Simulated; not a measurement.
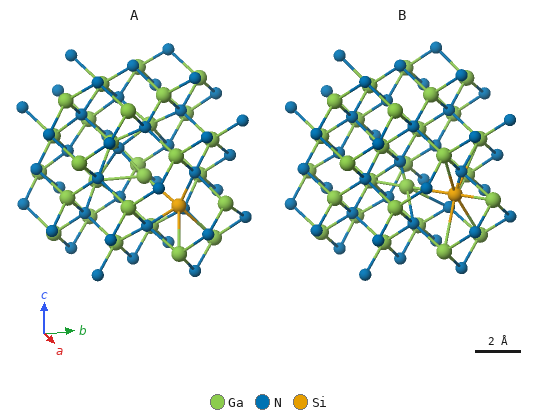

Two geometries of a defect cell of composition Ga$_{32}$N$_{32}$Si, drawn at one scale. One is the start of a relaxation, the other its converged end. Style: ball-and-stick. Shown: the atoms within 5.8 Å of the atom that moves most (axes of the cell of the calculation (origin shifted)), slightly off an axis.

All numbers below come from an electronic-structure code, DFT, PBEsol, PAW, plane waves. (plane-wave cutoff 420 eV; k-point mesh 1 × 1 × 1; mesh shifted by (0.25, 0.25, 0.25); no spin polarisation; atoms relaxed in a fixed cell; force threshold 0.03 eV/Å; at most 80 steps)

Which one is relaxed?

Structure A is the relaxed one. An N atom moves most: 0.88 Å along [−1 −1 1]. Largest moves by element: N 0.88 Å, Si 0.73 Å, Ga 0.61 Å. The lattice vectors keep their values. Near-neighbour distances that change, for instance: N–Si 1.158 → 1.875 Å, Ga–Ga 1.888 → 2.543 Å, Ga–Si 2.743 → 3.327 Å, Ga–N 1.183 → 1.745 Å. Bond angles that change, for instance: N–Ga–Si 107.3° → 172.5°, Ga–Ga–Si 179.4° → 135.2°, Ga–Si–Ga 97.1° → 133.0°. After 11 geometry steps the energy has fallen by 32.400 eV per cell of the calculation. Largest force component: 75 eV/Å at the start, 0.019 eV/Å at the end. The run took 2.2 min on 7 threads of Arm Neoverse-V2, peak memory 1.8 GiB.
